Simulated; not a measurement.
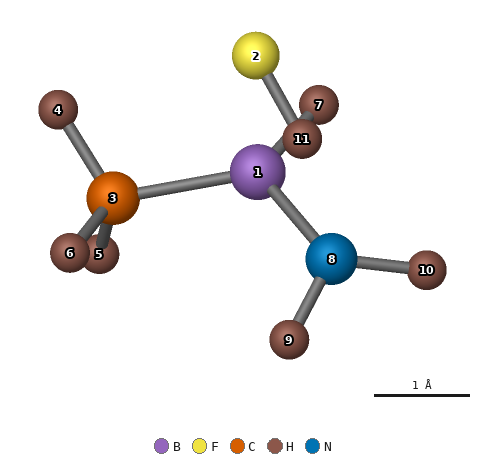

Figure 1. The input geometry (ball-and-stick view, seen at a tilt; atoms are numbered from 1 in the order of the input).

## CH$_{7}$BFN: molecular dynamics (part 1 of 3)

- system: CH$_{7}$BFN
- method: RKS LDA/6-31G*

It belongs to a series of runs on one base structure; here: dynamics from the highest image of the converged band. Figures and captions count atoms from 1; the log counts them from 0 in places.

### What the program printed
```
Engine: dft, aarch64-unknown-linux-gnu
Functional definition: SPW92
  exchange = slater_x
  correlation = pw_c
936 factors; their error is unknown
mean field evaluation 1: about -5975.4046 eV, gradient 7.2e1 eV
mean field evaluation 2: about -5959.6321 eV, gradient 1.1e2 eV
mean field evaluation 4: about -5986.3284 eV, gradient 7.5e0 eV
mean field evaluation 8: about -5986.3750 eV, gradient 2.7e-1 eV
mean field evaluation 16: about -5986.3751 eV, gradient 1.2e-5 eV
mean field -5986.37511107 eV, -219.9952276209 hartree, gradient 1.2e-5 eV, S^2 0.000000; 0 other end points of the search recorded, 0 dependent functions left out
the calculation of the forces begins
reference -5986.37513179 eV, -219.9952283826 hartree; 17, 17 occupied and 57, 57 virtual orbitals, 936 factors
md step     0: t =     0.00 fs  T =   300.0 K  F+E_penalty+E_count = -5986.37511107 eV  E_kin = 0.349002 eV  conserved = -5986.02610907 eV  (27 SCF iters)
these checks for a lower state are left out or cut short: starts, cluster_reference, orbital_swaps, neighbouring_geometries, increment
936 factors; their error is unknown
mean field -5986.36525942 eV, -219.9948655795 hartree, gradient 1.4e-5 eV, S^2 0.000000; 0 other end points of the search recorded, 0 dependent functions left out
the calculation of the forces begins
reference -5986.36528015 eV, -219.9948663415 hartree; 17, 17 occupied and 57, 57 virtual orbitals, 936 factors
md step     1: t =     0.50 fs  T =   291.7 K  F+E_penalty+E_count = -5986.36525942 eV  E_kin = 0.339325 eV  conserved = -5986.02593434 eV  (30 SCF iters)
[... from here on the SCF iterations and repeated set-up lines of each step are left out, up to the last step ...]
md step     2: t =     1.00 fs  T =   269.4 K  F+E_penalty+E_count = -5986.33875600 eV  E_kin = 0.313346 eV  conserved = -5986.02540996 eV  (30 SCF iters)
md step     3: t =     1.50 fs  T =   239.9 K  F+E_penalty+E_count = -5986.30381290 eV  E_kin = 0.279067 eV  conserved = -5986.02474565 eV  (30 SCF iters)
md step     4: t =     2.00 fs  T =   211.9 K  F+E_penalty+E_count = -5986.27073559 eV  E_kin = 0.246501 eV  conserved = -5986.02423420 eV  (30 SCF iters)
md step     5: t =     2.50 fs  T =   192.0 K  F+E_penalty+E_count = -5986.24745929 eV  E_kin = 0.223368 eV  conserved = -5986.02409100 eV  (31 SCF iters)
md step     6: t =     3.00 fs  T =   182.2 K  F+E_penalty+E_count = -5986.23628185 eV  E_kin = 0.211956 eV  conserved = -5986.02432608 eV  (31 SCF iters)
md step     7: t =     3.50 fs  T =   179.6 K  F+E_penalty+E_count = -5986.23366096 eV  E_kin = 0.208898 eV  conserved = -5986.02476287 eV  (30 SCF iters)
md step     8: t =     4.00 fs  T =   178.5 K  F+E_penalty+E_count = -5986.23283048 eV  E_kin = 0.207655 eV  conserved = -5986.02517553 eV  (29 SCF iters)
md step     9: t =     4.50 fs  T =   173.5 K  F+E_penalty+E_count = -5986.22726832 eV  E_kin = 0.201860 eV  conserved = -5986.02540872 eV  (31 SCF iters)
md step    10: t =     5.00 fs  T =   161.4 K  F+E_penalty+E_count = -5986.21320293 eV  E_kin = 0.187796 eV  conserved = -5986.02540664 eV  (30 SCF iters)
md step    11: t =     5.50 fs  T =   142.2 K  F+E_penalty+E_count = -5986.19060189 eV  E_kin = 0.165415 eV  conserved = -5986.02518737 eV  (30 SCF iters)
md step    12: t =     6.00 fs  T =   118.7 K  F+E_penalty+E_count = -5986.16292308 eV  E_kin = 0.138100 eV  conserved = -5986.02482310 eV  (31 SCF iters)
md step    13: t =     6.50 fs  T =    95.8 K  F+E_penalty+E_count = -5986.13593560 eV  E_kin = 0.111503 eV  conserved = -5986.02443286 eV  (31 SCF iters)
md step    14: t =     7.00 fs  T =    78.8 K  F+E_penalty+E_count = -5986.11578897 eV  E_kin = 0.091628 eV  conserved = -5986.02416058 eV  (31 SCF iters)
md step    15: t =     7.50 fs  T =    71.0 K  F+E_penalty+E_count = -5986.10674819 eV  E_kin = 0.082629 eV  conserved = -5986.02411953 eV  (31 SCF iters)
md step    16: t =     8.00 fs  T =    73.2 K  F+E_penalty+E_count = -5986.10945673 eV  E_kin = 0.085124 eV  conserved = -5986.02433273 eV  (31 SCF iters)
md step    17: t =     8.50 fs  T =    82.4 K  F+E_penalty+E_count = -5986.12061631 eV  E_kin = 0.095903 eV  conserved = -5986.02471326 eV  (28 SCF iters)
md step    18: t =     9.00 fs  T =    93.9 K  F+E_penalty+E_count = -5986.13436864 eV  E_kin = 0.109271 eV  conserved = -5986.02509782 eV  (31 SCF iters)
md step    19: t =     9.50 fs  T =   102.8 K  F+E_penalty+E_count = -5986.14485638 eV  E_kin = 0.119544 eV  conserved = -5986.02531189 eV  (31 SCF iters)
md step    20: t =    10.00 fs  T =   106.3 K  F+E_penalty+E_count = -5986.14891935 eV  E_kin = 0.123671 eV  conserved = -5986.02524834 eV  (31 SCF iters)
md step    21: t =    10.50 fs  T =   105.5 K  F+E_penalty+E_count = -5986.14767968 eV  E_kin = 0.122740 eV  conserved = -5986.02493976 eV  (31 SCF iters)
md step    22: t =    11.00 fs  T =   104.3 K  F+E_penalty+E_count = -5986.14594592 eV  E_kin = 0.121373 eV  conserved = -5986.02457286 eV  (31 SCF iters)
md step    23: t =    11.50 fs  T =   107.4 K  F+E_penalty+E_count = -5986.14932502 eV  E_kin = 0.124937 eV  conserved = -5986.02438810 eV  (31 SCF iters)
md step    24: t =    12.00 fs  T =   117.0 K  F+E_penalty+E_count = -5986.16060417 eV  E_kin = 0.136095 eV  conserved = -5986.02450930 eV  (31 SCF iters)
md step    25: t =    12.50 fs  T =   131.6 K  F+E_penalty+E_count = -5986.17789929 eV  E_kin = 0.153045 eV  conserved = -5986.02485434 eV  (31 SCF iters)
md step    26: t =    13.00 fs  T =   146.7 K  F+E_penalty+E_count = -5986.19584689 eV  E_kin = 0.170630 eV  conserved = -5986.02521704 eV  (31 SCF iters)
md step    27: t =    13.50 fs  T =   157.5 K  F+E_penalty+E_count = -5986.20869365 eV  E_kin = 0.183272 eV  conserved = -5986.02542157 eV  (31 SCF iters)
md step    28: t =    14.00 fs  T =   161.3 K  F+E_penalty+E_count = -5986.21304286 eV  E_kin = 0.187638 eV  conserved = -5986.02540440 eV  (31 SCF iters)
md step    29: t =    14.50 fs  T =   158.0 K  F+E_penalty+E_count = -5986.20895590 eV  E_kin = 0.183757 eV  conserved = -5986.02519902 eV  (31 SCF iters)
md step    30: t =    15.00 fs  T =   150.1 K  F+E_penalty+E_count = -5986.19952173 eV  E_kin = 0.174633 eV  conserved = -5986.02488862 eV  (30 SCF iters)
md step    31: t =    15.50 fs  T =   141.8 K  F+E_penalty+E_count = -5986.18956426 eV  E_kin = 0.164989 eV  conserved = -5986.02457568 eV  (30 SCF iters)
md step    32: t =    16.00 fs  T =   137.2 K  F+E_penalty+E_count = -5986.18398542 eV  E_kin = 0.159619 eV  conserved = -5986.02436612 eV  (30 SCF iters)
md step    33: t =    16.50 fs  T =   139.0 K  F+E_penalty+E_count = -5986.18606710 eV  E_kin = 0.161725 eV  conserved = -5986.02434204 eV  (30 SCF iters)
md step    34: t =    17.00 fs  T =   147.6 K  F+E_penalty+E_count = -5986.19618671 eV  E_kin = 0.171663 eV  conserved = -5986.02452349 eV  (30 SCF iters)
md step    35: t =    17.50 fs  T =   160.5 K  F+E_penalty+E_count = -5986.21152058 eV  E_kin = 0.186673 eV  conserved = -5986.02484755 eV  (30 SCF iters)
md step    36: t =    18.00 fs  T =   173.5 K  F+E_penalty+E_count = -5986.22702851 eV  E_kin = 0.201840 eV  conserved = -5986.02518867 eV  (27 SCF iters)
md step    37: t =    18.50 fs  T =   182.2 K  F+E_penalty+E_count = -5986.23741375 eV  E_kin = 0.212007 eV  conserved = -5986.02540712 eV  (29 SCF iters)
md step    38: t =    19.00 fs  T =   183.9 K  F+E_penalty+E_count = -5986.23930463 eV  E_kin = 0.213903 eV  conserved = -5986.02540122 eV  (30 SCF iters)
md step    39: t =    19.50 fs  T =   178.5 K  F+E_penalty+E_count = -5986.23282674 eV  E_kin = 0.207676 eV  conserved = -5986.02515116 eV  (30 SCF iters)
md step    40: t =    20.00 fs  T =   169.4 K  F+E_penalty+E_count = -5986.22186249 eV  E_kin = 0.197113 eV  conserved = -5986.02474970 eV  (30 SCF iters)
md step    41: t =    20.50 fs  T =   161.8 K  F+E_penalty+E_count = -5986.21256485 eV  E_kin = 0.188176 eV  conserved = -5986.02438867 eV  (29 SCF iters)
md step    42: t =    21.00 fs  T =   160.0 K  F+E_penalty+E_count = -5986.21041918 eV  E_kin = 0.186154 eV  conserved = -5986.02426557 eV  (30 SCF iters)
md step    43: t =    21.50 fs  T =   165.8 K  F+E_penalty+E_count = -5986.21729083 eV  E_kin = 0.192840 eV  conserved = -5986.02445077 eV  (30 SCF iters)
md step    44: t =    22.00 fs  T =   176.7 K  F+E_penalty+E_count = -5986.23038181 eV  E_kin = 0.205548 eV  conserved = -5986.02483377 eV  (30 SCF iters)
md step    45: t =    22.50 fs  T =   187.9 K  F+E_penalty+E_count = -5986.24385545 eV  E_kin = 0.218648 eV  conserved = -5986.02520756 eV  (30 SCF iters)
md step    46: t =    23.00 fs  T =   194.7 K  F+E_penalty+E_count = -5986.25193909 eV  E_kin = 0.226536 eV  conserved = -5986.02540340 eV  (30 SCF iters)
md step    47: t =    23.50 fs  T =   194.4 K  F+E_penalty+E_count = -5986.25153603 eV  E_kin = 0.226173 eV  conserved = -5986.02536278 eV  (30 SCF iters)
md step    48: t =    24.00 fs  T =   187.5 K  F+E_penalty+E_count = -5986.24321078 eV  E_kin = 0.218083 eV  conserved = -5986.02512746 eV  (30 SCF iters)
md step    49: t =    24.50 fs  T =   176.9 K  F+E_penalty+E_count = -5986.23059797 eV  E_kin = 0.205798 eV  conserved = -5986.02479976 eV  (30 SCF iters)
md step    50: t =    25.00 fs  T =   167.0 K  F+E_penalty+E_count = -5986.21880152 eV  E_kin = 0.194293 eV  conserved = -5986.02450825 eV  (31 SCF iters)
md step    51: t =    25.50 fs  T =   161.6 K  F+E_penalty+E_count = -5986.21235634 eV  E_kin = 0.187984 eV  conserved = -5986.02437208 eV  (31 SCF iters)
md step    52: t =    26.00 fs  T =   162.4 K  F+E_penalty+E_count = -5986.21335747 eV  E_kin = 0.188901 eV  conserved = -5986.02445665 eV  (31 SCF iters)
md step    53: t =    26.50 fs  T =   168.2 K  F+E_penalty+E_count = -5986.22045560 eV  E_kin = 0.195716 eV  conserved = -5986.02473941 eV  (31 SCF iters)
md step    54: t =    27.00 fs  T =   175.5 K  F+E_penalty+E_count = -5986.22922551 eV  E_kin = 0.204111 eV  conserved = -5986.02511460 eV  (27 SCF iters)
md step    55: t =    27.50 fs  T =   179.1 K  F+E_penalty+E_count = -5986.23383516 eV  E_kin = 0.208401 eV  conserved = -5986.02543419 eV  (29 SCF iters)
md step    56: t =    28.00 fs  T =   175.2 K  F+E_penalty+E_count = -5986.22938376 eV  E_kin = 0.203825 eV  conserved = -5986.02555921 eV  (29 SCF iters)
md step    57: t =    28.50 fs  T =   162.2 K  F+E_penalty+E_count = -5986.21408838 eV  E_kin = 0.188683 eV  conserved = -5986.02540560 eV  (30 SCF iters)
md step    58: t =    29.00 fs  T =   142.3 K  F+E_penalty+E_count = -5986.19055972 eV  E_kin = 0.165572 eV  conserved = -5986.02498802 eV  (31 SCF iters)
md step    59: t =    29.50 fs  T =   121.2 K  F+E_penalty+E_count = -5986.16547078 eV  E_kin = 0.141018 eV  conserved = -5986.02445251 eV  (30 SCF iters)
md step    60: t =    30.00 fs  T =   105.9 K  F+E_penalty+E_count = -5986.14719765 eV  E_kin = 0.123150 eV  conserved = -5986.02404738 eV  (30 SCF iters)
md step    61: t =    30.50 fs  T =   101.4 K  F+E_penalty+E_count = -5986.14199444 eV  E_kin = 0.117999 eV  conserved = -5986.02399518 eV  (29 SCF iters)
md step    62: t =    31.00 fs  T =   108.6 K  F+E_penalty+E_count = -5986.15064865 eV  E_kin = 0.126310 eV  conserved = -5986.02433886 eV  (29 SCF iters)
md step    63: t =    31.50 fs  T =   122.9 K  F+E_penalty+E_count = -5986.16785191 eV  E_kin = 0.142949 eV  conserved = -5986.02490320 eV  (29 SCF iters)
md step    64: t =    32.00 fs  T =   137.0 K  F+E_penalty+E_count = -5986.18483158 eV  E_kin = 0.159418 eV  conserved = -5986.02541379 eV  (30 SCF iters)
md step    65: t =    32.50 fs  T =   144.3 K  F+E_penalty+E_count = -5986.19352719 eV  E_kin = 0.167869 eV  conserved = -5986.02565791 eV  (29 SCF iters)
md step    66: t =    33.00 fs  T =   141.3 K  F+E_penalty+E_count = -5986.18992687 eV  E_kin = 0.164362 eV  conserved = -5986.02556516 eV  (30 SCF iters)
md step    67: t =    33.50 fs  T =   129.0 K  F+E_penalty+E_count = -5986.17526724 eV  E_kin = 0.150071 eV  conserved = -5986.02519643 eV  (29 SCF iters)
md step    68: t =    34.00 fs  T =   112.1 K  F+E_penalty+E_count = -5986.15515546 eV  E_kin = 0.130459 eV  conserved = -5986.02469662 eV  (29 SCF iters)
md step    69: t =    34.50 fs  T =    97.2 K  F+E_penalty+E_count = -5986.13731892 eV  E_kin = 0.113077 eV  conserved = -5986.02424191 eV  (29 SCF iters)
md step    70: t =    35.00 fs  T =    90.1 K  F+E_penalty+E_count = -5986.12883137 eV  E_kin = 0.104845 eV  conserved = -5986.02398607 eV  (30 SCF iters)
md step    71: t =    35.50 fs  T =    94.3 K  F+E_penalty+E_count = -5986.13369551 eV  E_kin = 0.109686 eV  conserved = -5986.02400906 eV  (30 SCF iters)
md step    72: t =    36.00 fs  T =   109.4 K  F+E_penalty+E_count = -5986.15157948 eV  E_kin = 0.127288 eV  conserved = -5986.02429194 eV  (30 SCF iters)
md step    73: t =    36.50 fs  T =   131.8 K  F+E_penalty+E_count = -5986.17809775 eV  E_kin = 0.153366 eV  conserved = -5986.02473148 eV  (28 SCF iters)
md step    74: t =    37.00 fs  T =   155.8 K  F+E_penalty+E_count = -5986.20642467 eV  E_kin = 0.181244 eV  conserved = -5986.02518075 eV  (29 SCF iters)
md step    75: t =    37.50 fs  T =   175.5 K  F+E_penalty+E_count = -5986.22961562 eV  E_kin = 0.204124 eV  conserved = -5986.02549163 eV  (29 SCF iters)
md step    76: t =    38.00 fs  T =   186.9 K  F+E_penalty+E_count = -5986.24294919 eV  E_kin = 0.217397 eV  conserved = -5986.02555203 eV  (29 SCF iters)
md step    77: t =    38.50 fs  T =   189.4 K  F+E_penalty+E_count = -5986.24565936 eV  E_kin = 0.220331 eV  conserved = -5986.02532814 eV  (29 SCF iters)
md step    78: t =    39.00 fs  T =   186.1 K  F+E_penalty+E_count = -5986.24137211 eV  E_kin = 0.216464 eV  conserved = -5986.02490843 eV  (29 SCF iters)
md step    79: t =    39.50 fs  T =   182.4 K  F+E_penalty+E_count = -5986.23664208 eV  E_kin = 0.212144 eV  conserved = -5986.02449776 eV  (31 SCF iters)
md step    80: t =    40.00 fs  T =   183.5 K  F+E_penalty+E_count = -5986.23778076 eV  E_kin = 0.213463 eV  conserved = -5986.02431746 eV  (30 SCF iters)
md step    81: t =    40.50 fs  T =   191.7 K  F+E_penalty+E_count = -5986.24752474 eV  E_kin = 0.223067 eV  conserved = -5986.02445756 eV  (30 SCF iters)
md step    82: t =    41.00 fs  T =   205.3 K  F+E_penalty+E_count = -5986.26368982 eV  E_kin = 0.238874 eV  conserved = -5986.02481617 eV  (30 SCF iters)
md step    83: t =    41.50 fs  T =   219.6 K  F+E_penalty+E_count = -5986.28068449 eV  E_kin = 0.255499 eV  conserved = -5986.02518501 eV  (29 SCF iters)
md step    84: t =    42.00 fs  T =   229.7 K  F+E_penalty+E_count = -5986.29266305 eV  E_kin = 0.267274 eV  conserved = -5986.02538870 eV  (29 SCF iters)
md step    85: t =    42.50 fs  T =   232.9 K  F+E_penalty+E_count = -5986.29627272 eV  E_kin = 0.270913 eV  conserved = -5986.02535940 eV  (30 SCF iters)
md step    86: t =    43.00 fs  T =   229.2 K  F+E_penalty+E_count = -5986.29180127 eV  E_kin = 0.266670 eV  conserved = -5986.02513107 eV  (30 SCF iters)
md step    87: t =    43.50 fs  T =   221.7 K  F+E_penalty+E_count = -5986.28271006 eV  E_kin = 0.257907 eV  conserved = -5986.02480335 eV  (28 SCF iters)
md step    88: t =    44.00 fs  T =   214.5 K  F+E_penalty+E_count = -5986.27407151 eV  E_kin = 0.249566 eV  conserved = -5986.02450592 eV  (28 SCF iters)
md step    89: t =    44.50 fs  T =   211.6 K  F+E_penalty+E_count = -5986.27051769 eV  E_kin = 0.246161 eV  conserved = -5986.02435628 eV  (30 SCF iters)
md step    90: t =    45.00 fs  T =   214.9 K  F+E_penalty+E_count = -5986.27439924 eV  E_kin = 0.249987 eV  conserved = -5986.02441193 eV  (30 SCF iters)
md step    91: t =    45.50 fs  T =   223.7 K  F+E_penalty+E_count = -5986.28487671 eV  E_kin = 0.260229 eV  conserved = -5986.02464794 eV  (30 SCF iters)
md step    92: t =    46.00 fs  T =   235.0 K  F+E_penalty+E_count = -5986.29830900 eV  E_kin = 0.273339 eV  conserved = -5986.02497037 eV  (29 SCF iters)
md step    93: t =    46.50 fs  T =   244.5 K  F+E_penalty+E_count = -5986.30973007 eV  E_kin = 0.284475 eV  conserved = -5986.02525545 eV  (26 SCF iters)
md step    94: t =    47.00 fs  T =   248.8 K  F+E_penalty+E_count = -5986.31481593 eV  E_kin = 0.289429 eV  conserved = -5986.02538677 eV  (30 SCF iters)
md step    95: t =    47.50 fs  T =   246.2 K  F+E_penalty+E_count = -5986.31172760 eV  E_kin = 0.286440 eV  conserved = -5986.02528758 eV  (30 SCF iters)
md step    96: t =    48.00 fs  T =   238.4 K  F+E_penalty+E_count = -5986.30227326 eV  E_kin = 0.277313 eV  conserved = -5986.02496025 eV  (30 SCF iters)
md step    97: t =    48.50 fs  T =   229.7 K  F+E_penalty+E_count = -5986.29176548 eV  E_kin = 0.267241 eV  conserved = -5986.02452422 eV  (30 SCF iters)
md step    98: t =    49.00 fs  T =   226.0 K  F+E_penalty+E_count = -5986.28708789 eV  E_kin = 0.262894 eV  conserved = -5986.02419355 eV  (30 SCF iters)
```

A run of the LDA/6-31G* dynamics calculation behind this (11 atoms in its input) needed 4.5 min on one thread of Arm Neoverse V2, with a peak memory of 0.1 GiB. Command: `dft run input.yaml --threads 1 --pin off --max-ram 2048MiB --backend cpu --events-out ev --progress --plain --runs-dir out`. The host was shared with other jobs. The program was a development build.
